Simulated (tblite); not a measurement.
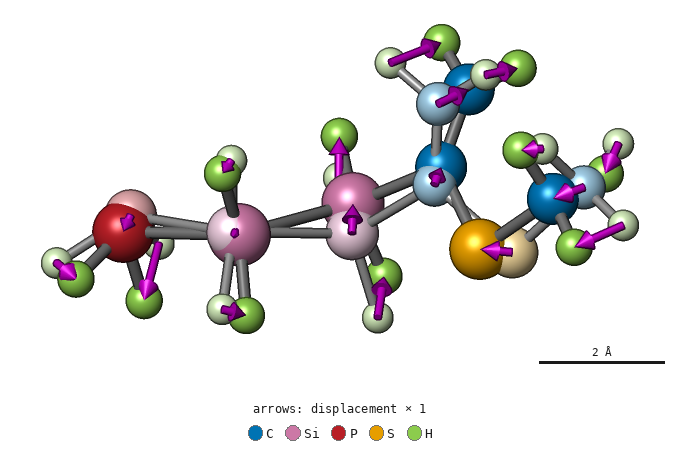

This is a relaxation of C$_{3}$H$_{11}$PSSi$_{2}$. The starting structure is drawn faded, the final one solid; purple arrows show the displacements, at their true length. The two geometries are superimposed by the best rigid fit.

A ball-and-stick model, seen at a tilt.

Method: tblite, GFN2-xTB geometry optimisation, gas phase. 

Q: Which element moves most?

A: Hydrogen: up to 1.15 Å, against 0.66 Å for carbon.

Q: What happened in the run?

A: The energy falls by 18.5 kcal/mol in 207 geometry steps. An H atom moves most after the best rigid fit: 1.15 Å. Largest moves by element: H 1.15 Å, C 0.66 Å, Si 0.54 Å, S 0.53 Å, P 0.31 Å. Among the contacts that change: Si–Si 2.238 → 2.325 Å, H–P 1.450 → 1.379 Å, C–S 1.800 → 1.764 Å, P–Si 2.211 → 2.245 Å. Among the angles between lasting bonds that change: Si–P–H 112.9° → 95.4°, H–P–H 107.6° → 92.3°, Si–P–H 108.6° → 95.1°. Groups turn about C–Si by about 35°.

Time and hardware: the GFN2-xTB geometry optimisation behind this (18 atoms in its input) took 3.6 s (wall time) on one thread of Arm Neoverse N1, with a peak memory of 0.18 GiB. The host was shared with other jobs.
